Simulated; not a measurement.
# Single-point calculation, with input and output: CmF$_{2}$ (part 1 of 2)

CmF$_{2}$ (R-3m, 6 atoms in the cell), computed with DFT, PBE, plane waves, PAW, Ueff = 4 eV on Cm f, spin-polarised.

The structure was built on a prototype by a generator; it need not be a known phase. Figures and captions count atoms from 1; the log counts them from 0 in places.

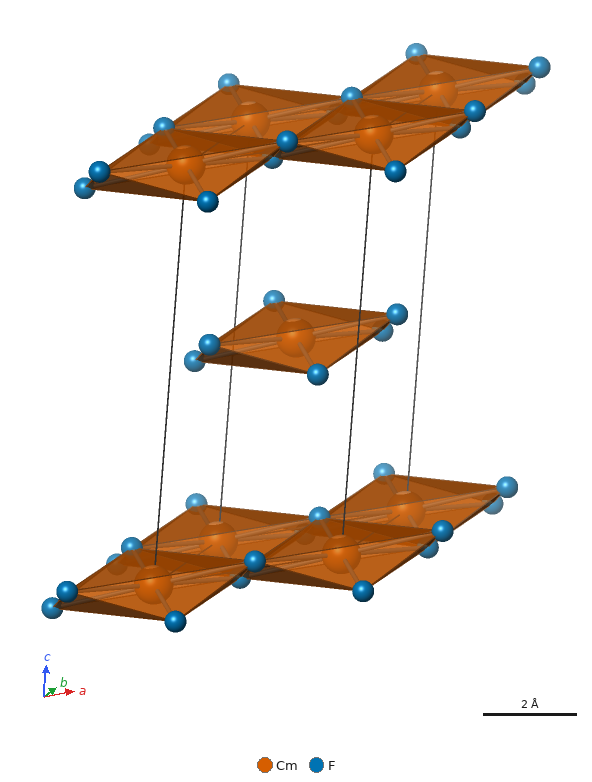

The input geometry (polyhedral view of the reduced cell, seen slightly off an axis; polyhedra are completed across the faces of the cell).

Summary

| quantity | value |
| --- | --- |
| outcome | converged |
| space group (tolerance 0.01 Å) | R-3m (166) |
| electrons treated | 64 |
| free energy | −35629.0457 eV |
| Fermi energy | 8.932 eV |
| net moment of the cell | 0.00 μB |
| integrated absolute moment | 15.06 μB |
| pressure | −0.01 GPa |
| largest force (length of the vector) | 0.001 eV/Å |
| hardware | 2 threads of Arm Neoverse V1, 24 GiB of memory available, shared host |
| wall time | 33 s (CPU time 65 s) |
| peak memory | 0.71 GiB |

Remarks

Settings chosen away from the usual ones: scf.eigensolver.kind = "davidson". The electronic state found may not be the lowest one. DFT+U on an f shell has many self-consistent states, and spin–orbit coupling is left out here.

The input
```yaml
crystal:
  lattice:
    - [2.076863857344, -1.199077907213, 8.779000570919]
    - [-2.076863857344, -1.199077907213, 8.779000570919]
    - [0.0, -4.796311628537, 8.779000570876]
  atoms:
    - { symbol: Cm, position: [0.0, 0.0, 1.0], spin: 7.0 }
    - { symbol: F, position: [0.3033732059333, 0.3033732059333, 0.8483133970333] }
    - { symbol: F, position: [0.696627001, 0.696627001, 0.6516864995] }
    - { symbol: Cm, position: [0.0, 0.0, 0.5], spin: -7.0 }
    - { symbol: F, position: [0.303372999, 0.303372999, 0.3483135005] }
    - { symbol: F, position: [0.6966267940667, 0.6966267940667, 0.1516866029667] }
basis:
  ecutwfc: 420
  ecutrho_ratio: 4
kpoints:
  mp_grid: { grid: [8, 8, 4] }
hamiltonian:
  xc: pbe
  hubbard: { sites: [{ species: Cm, l: f, u_eff: 4.0 }] }
scf:
  occupations: { method: gaussian, width: 0.05 }
  eigensolver: { kind: davidson }
output:
  forces: true
  stress: true
  write_density: true
  write_potential: true
  elf: true
  volumetric_format: npy
magnetization:
  spin_polarized: true
```

Run as:
```bash
dft run input.yaml --threads 2 --pin off --max-ram 3072MiB --backend cpu --events-out ev --progress --plain --runs-dir out
```

Output
```
basis.fft_grid_basis auto: the FFT boxes are laid along the combinations [[1, -1, 0], [0, 1, 0], [0, -1, 1]] of the cell's own vectors, 4.154, 9.101 and 4.154 Å long. The dense box has 30×64×30 points. Along the cell's own vectors, as sized, it would have 64×64×72, 5.12 times as many. Of the 12 symmetry operations that the crystal satisfies within crystal.symmetry.tolerance (time reversal apart; of a slab, those that keep its plane) the dense box along the cell's own vectors carries 4, and the one as laid loses 2 of those. basis.fft_grid_basis: typed keeps the cell's own vectors: state it where this run's energies or levels are differenced outside the engine with another run's, or held beside a run that keeps those vectors. Those combinations have planes normal to reciprocal vector 3, as the cell's own vectors have. Each planar average written beside output.write_density, output.write_potential has a row for each plane of the box: 30. The volumetric files lie along those combinations, not along the cell's own vectors: a cube or XSF file states them, and fields.json those of NumPy files.
Cm: projections on atomic orbitals take those of the free atom [Xe 4f14 5d10] 5f7 6s2 6p6 6d1 7s2, of charge +0.00 (hamiltonian.pseudopotentials.projection_atoms); the dataset's partial waves leave at most 1.5e-4 of an orbital's norm unspanned inside its sphere
F: projections on atomic orbitals take those of the free atom [He] 2s2 2p5, of charge +0.00 (hamiltonian.pseudopotentials.projection_atoms); the dataset's partial waves leave at most 1.6e-8 of an orbital's norm unspanned inside its sphere
Engine: dft, aarch64-unknown-linux-gnu
Pseudopotentials: kind: paw
Pseudopotential: Cm, paw, valence charge 18, recommended cutoff 420 eV (normal), Cm.paw
Pseudopotential: F, paw, valence charge 7, recommended cutoff 420 eV (normal), F.paw
Functional definition: PBE
  parameter kappa = 0.804
  parameter beta = 0.06672455060314922
  exchange = pbe_x(kappa = kappa, mu = beta*pi^2/3)
  correlation = pbe_c(beta = beta)
davidson cushion auto → off  (block headroom 15 ≥ Hubbard manifold empty extent 7; pin scf.eigensolver.cushion to override)
Crystal: 6 atoms, lattice volume = 131.175 Å³
Basis set: ecut = 420 eV, 2525 PW (Γ), FFT grids on a1−a2, a2, −a2+a3, exchange–correlation on 60×128×60 points (8 copies of the dense FFT grid, shifted against one another)
Bands: 47, of which v1, the nominal top of the filled ones, is band 32 counted from 1 (31 counted from 0)
Symmetry: 12 space group operations
Space group: R-3m (ITA 166), of the structure as read, at distance tolerance 5.1e-5 Å
Magnetic group: BNS 166.102 (UNI 1332), of the structure as read, at distance tolerance 5.1e-5 Å
k-points: 35 of 256
Non-local potential: Cm, projectors of the file, l = 0: 3, l = 1: 2, l = 2: 2, l = 3: 3
Non-local potential: F, projectors of the file, l = 0: 2, l = 1: 2, l = 2: 1
PAW form: soft (Blöchl's): semilocal exchange-correlation on the pseudo side does not see the compensation charge
PAW one-centre angular grid: Cm, 590 points (default); XC on 64 Gauss nodes
PAW one-centre angular grid: F, 110 points (default); XC on 64 Gauss nodes
Initial density: superposition of atomic densities (chi_scale 0.1, normalization cell, long waves kept (reshape's long-wave potential 0.01 eV rms))
Starting moments: Σ|m| = 14 μB on 2 of 6 sites
Starting magnetic order: antiferromagnet; a translation exchanges its spin sublattices: spin-degenerate at every k-point
Initial wavefunctions: pseudopotential atomic-orbital guess
Functional: x = pbe(κ = 0.804, μ = 0.2195149727645171), c = pbe(β = 0.06672455060314922)
WARN: the translation (0, 0, 0.5) carries every atom to within crystal.symmetry.tolerance of an atom of its element with the starting moment reversed, but both spin channels are solved: site 1 translated lies 3.10e-7 (fractional; 2.73e-6 Å) from site 4 (counted from 0 in this solve's list of atoms, which can differ from the deck's where the deck declares a space group, asks for a supercell or sets defects), and one channel is solved only where every such distance is under 5.68e-14 (fractional). A two-channel solve makes about twice the Hamiltonian applications of a one-channel solve. Where the deck types every atom, coordinates typed digit for digit as the partner's plus the translation, between 0 and 1 (0.2553 and 0.7553), lie under that distance; relaxed ones, or ones converted from Cartesian, may not. crystal.symmetry.spin_inversion_symmetry: false solves both channels without this notice (see the input reference for what else it changes)
SCF iter   1: F=—  HF=-35642.251558 eV  |F-HF|=—  |Δ(HF+E_count)|=         —  Δρ=1.13e-1 (↑1.13e-1 ↓1.13e-1)  dr2=6.72e1  dr2_m=2.91e-1  M=0.000 μB ∫|m|=14.965 μB  β_m=0.30  ethr=1.00e-1  ⟨swp⟩=5.1  Hψ=9727  notcnv=0
Mixer restart at iter 1: flushing history
preconditioner: auto → Resta (q_TF=auto, 2.421 Å⁻¹)  ε∞=5.0  [insulator: Δε(μ)=0.091 eV  Ē_g=12.559 eV  σ=0.050 eV  W_gap=0.76  n_scr=36 (ndim 8)  ℏωp=25.1 eV  f_vac=0.135  D(μ)=1.93/eV (n_scr^D=4)  ε∞_Penn≈5.0]
spin=Collinear: Resta preconditioning applied to the charge; magnetization (m = ρ↑ − ρ↓) channel mixes plain (no charge-response kernel on spin).
SCF iter   2: F=—  HF=-35630.060013 eV  |F-HF|=—  |Δ(HF+E_count)|=    1.22e1  Δρ=2.97e-2 (↑2.97e-2 ↓2.97e-2)  dr2=7.52e0  dr2_m=8.88e-2  M=0.000 μB ∫|m|=14.572 μB  β_m=0.35  ethr=1.00e-1  ⟨swp⟩=3.6  Hψ=6980  notcnv=0
preconditioner: auto → Kerker (q_TF=auto, 2.421 Å⁻¹)  [metal: Δε(μ)=0.027 eV  Ē_g=13.792 eV  σ=0.050 eV  W_gap=0.29  n_scr=36 (ndim 8)  ℏωp=25.1 eV  f_vac=0.140  D(μ)=8.26/eV (n_scr^D=86)]
spin=Collinear: Kerker preconditioning applied to the charge; magnetization (m = ρ↑ − ρ↓) channel mixes plain (no charge-response kernel on spin).
SCF iter   3: F=—  HF=-35629.285327 eV  |F-HF|=—  |Δ(HF+E_count)|=   7.75e-1  Δρ=1.45e-2 (↑1.45e-2 ↓1.45e-2)  dr2=1.68e0  dr2_m=9.64e-3  M=-0.000 μB ∫|m|=14.577 μB  β_m=0.53  ethr=1.17e-2  ⟨swp⟩=4.8  Hψ=8925  notcnv=0  defer=7
SCF iter   4: F=—  HF=-35628.806636 eV  |F-HF|=—  |Δ(HF+E_count)|=   4.79e-1  Δρ=5.65e-3 (↑5.64e-3 ↓5.65e-3)  dr2=1.87e-1  dr2_m=7.68e-3  M=-0.000 μB ∫|m|=14.793 μB  β_m=0.68  ethr=2.63e-3  ⟨swp⟩=4.7  Hψ=8586  notcnv=0  defer=7
SCF iter   5: F=—  HF=-35628.986658 eV  |F-HF|=—  |Δ(HF+E_count)|=   1.80e-1  Δρ=3.87e-3 (↑3.87e-3 ↓3.85e-3)  dr2=6.18e-2  dr2_m=2.12e-3  M=-0.000 μB ∫|m|=14.980 μB  β_m=0.84  ethr=2.92e-4  ⟨swp⟩=5.2  Hψ=10222  notcnv=0  defer=13
SCF iter   6: F=—  HF=-35629.041817 eV  |F-HF|=—  |Δ(HF+E_count)|=   5.52e-2  Δρ=1.25e-3 (↑1.25e-3 ↓1.19e-3)  dr2=8.63e-3  dr2_m=1.98e-4  M=0.000 μB ∫|m|=15.087 μB  β_m=0.83  ethr=9.66e-5  ⟨swp⟩=4.5  Hψ=9590  notcnv=0  defer=17
SCF iter   7: F=—  HF=-35629.043431 eV  |F-HF|=—  |Δ(HF+E_count)|=   1.61e-3  Δρ=5.52e-4 (↑5.43e-4 ↓5.52e-4)  dr2=2.52e-3  dr2_m=2.10e-5  M=-0.000 μB ∫|m|=15.090 μB  β_m=0.92  ethr=1.35e-5  ⟨swp⟩=3.1  Hψ=7231  notcnv=0  defer=4
SCF iter   8: F=—  HF=-35629.045232 eV  |F-HF|=—  |Δ(HF+E_count)|=   1.80e-3  Δρ=2.53e-4 (↑2.36e-4 ↓2.53e-4)  dr2=5.17e-4  dr2_m=1.06e-5  M=0.000 μB ∫|m|=15.077 μB  β_m=0.96  ethr=3.93e-6  ⟨swp⟩=3.1  Hψ=6791  notcnv=0  defer=2
SCF iter   9: F=—  HF=-35629.045632 eV  |F-HF|=—  |Δ(HF+E_count)|=   4.00e-4  Δρ=1.69e-4 (↑1.69e-4 ↓1.20e-4)  dr2=1.00e-4  dr2_m=7.23e-6  M=-0.001 μB ∫|m|=15.069 μB  β_m=0.98  ethr=8.08e-7  ⟨swp⟩=3.8  Hψ=6531  notcnv=0  defer=5
SCF iter  10: F=—  HF=-35629.045725 eV  |F-HF|=—  |Δ(HF+E_count)|=   9.23e-5  Δρ=1.08e-4 (↑9.09e-5 ↓1.08e-4)  dr2=3.53e-5  dr2_m=1.41e-6  M=0.000 μB ∫|m|=15.064 μB  β_m=0.88  ethr=1.57e-7  ⟨swp⟩=4.2  Hψ=7420  notcnv=0  defer=1
SCF iter  11: F=—  HF=-35629.045729 eV  |F-HF|=—  |Δ(HF+E_count)|=   4.25e-6  Δρ=3.66e-5 (↑3.59e-5 ↓3.66e-5)  dr2=6.69e-6  dr2_m=4.67e-7  M=-0.000 μB ∫|m|=15.062 μB  β_m=0.94  ethr=5.52e-8  ⟨swp⟩=4.0  Hψ=6885  notcnv=0
SCF iter  12: F=—  HF=-35629.045734 eV  |F-HF|=—  |Δ(HF+E_count)|=   5.29e-6  Δρ=1.41e-5 (↑1.41e-5 ↓1.32e-5)  dr2=1.53e-6  dr2_m=9.96e-9  M=0.000 μB ∫|m|=15.060 μB  β_m=0.97  ethr=1.04e-8  ⟨swp⟩=4.4  Hψ=7151  notcnv=0
SCF iter  13: F=—  HF=-35629.045735 eV  |F-HF|=—  |Δ(HF+E_count)|=   4.68e-7  Δρ=8.67e-6 (↑7.74e-6 ↓8.67e-6)  dr2=5.38e-7  dr2_m=7.13e-9  M=0.000 μB ∫|m|=15.060 μB  β_m=0.98  ethr=2.39e-9  ⟨swp⟩=3.9  Hψ=6974  notcnv=0
SCF iter  14: F=—  HF=-35629.045735 eV  |F-HF|=—  |Δ(HF+E_count)|=   9.99e-8  Δρ=5.13e-6 (↑5.05e-6 ↓5.13e-6)  dr2=1.49e-7  dr2_m=1.46e-9  M=0.000 μB ∫|m|=15.060 μB  β_m=0.99  ethr=8.41e-10  ⟨swp⟩=3.1  Hψ=6593  notcnv=0
SCF iter  15: F=-35629.045735 eV  HF=-35629.045735 eV  |F-HF|=1.94e-8  |Δ(HF+E_count)|=   5.74e-8  Δρ=2.98e-6 (↑2.31e-6 ↓2.98e-6)  dr2=3.31e-8  dr2_m=1.00e-9  M=-0.000 μB ∫|m|=15.060 μB  ethr=2.32e-10  ⟨swp⟩=3.9  Hψ=6888  notcnv=0
SCF 1 converged in 15 iterations: F = -35629.045735 eV  dr2 = 3.31e-8
  Residual-converged pass: ⟨swp⟩=6.0  Hψ=12626  notcnv=0  max |occ|·‖R‖ = 9.9e-9 eV (tolerance 1.0e-8 eV)  dr2=3.53e-8  dr2_m=1.03e-9  dr2_onsite=8.61e-9  max |Δocc| = 1.1e-8
  greatest PAW one-centre occupation: 0.995 electrons in one spin orbital (limit 2), on the Cm atom at site 3 (counted from 0), in its partial waves of l = 0
```

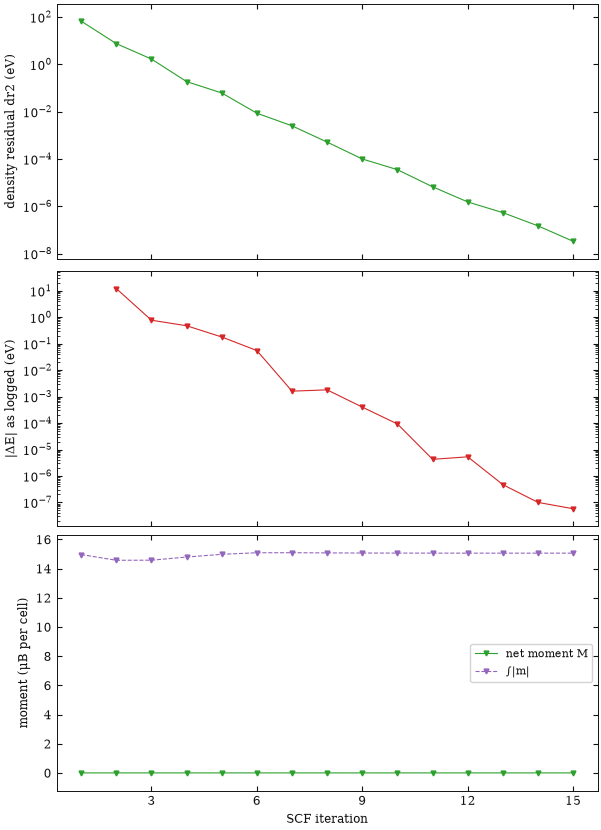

Convergence of the self-consistent field: density residual dr2, size of the energy change and magnetic moment against the SCF iteration. The residual falls at every step. The net moment stays at 0.0 μB per cell.

```
SCF converged after 15 iterations
Magnetization: -0.0000 μB (32.0000 up, 32.0000 down)
Absolute magnetization: 15.0601 μB (∫|ρ↑−ρ↓|, with the PAW one-centre terms)
Spin contamination: 7.5054 ħ² per cell (⟨S²⟩ above its minimum at these occupations)
Per-site moments (μB) at R_I (Å): [(6.609524808252432, 1.0025368763238653), (-0.004113665607626564, 1.0025366938520757), (0.004113804751943222, 1.0025368763238656), (-6.609533893508129, 1.0025366938520757), (0.004113804751942607, 1.0025368763238653), (-0.004113665607626126, 1.002536693852076)]
Free energy (F): -35629.045735 eV
Harris-Foulkes:  -35629.045735 eV  (|F-HF|=1.94e-8)
Internal energy: -35629.042515 eV  (E = F + TS)
E sigma→0 (E₀):  -35629.044125 eV
Entropy (-TS):   -0.003220 eV (-0.537 meV/atom)
Fermi energy:    8.932126 eV
--- Per-component energies (eV) ---
  E_band       = -373.844749
  E_kinetic    = 1529.682687
  E_local      = -7820.944597  (includes V_loc(G=0)·N_el)
  E_nonlocal   = 1866.214311
  E_hartree    = 3047.235871
  E_xc         = -667.113850
  E_vxc        = -787.907935  (∫ρ·V_xc dr)
  E_hubbard    = 0.281311  (on-site DFT+U / exact-exchange correction)
  E_vhub       = -27.688785  (the Hubbard potential's part of the band-sum identity)
  E_paw        = -28619.057356  (= ΣΔE_a)
  E_vpaw       = -1227.687114  (= ΣTr[D̂ρ^β])
  E_aug_tail   = 0.008275  (compensation charges beyond the density's cutoff)
  E_ewald      = -4965.349166
  E_smearing   = -0.003220  (= −TS)
  E_closure    = 0.000000  (closes the sum)
  Σ components = -35629.045735   (vs F -35629.045735, Δ=0.00e0)
--- Forces (eV/Å), atoms counted from 1 ---
  atom   1  Cm     0.00000000    -0.00000000     0.00000000
  atom   2  F      0.00000000    -0.00000000     0.00085934
  atom   3  F      0.00000000     0.00000000    -0.00086507
  atom   4  Cm     0.00000000     0.00000000    -0.00000000
  atom   5  F      0.00000000    -0.00000000     0.00086507
  atom   6  F      0.00000000     0.00000000    -0.00085934
  max |Σ_I F_I| component: 1.16e-18 eV/Å
```
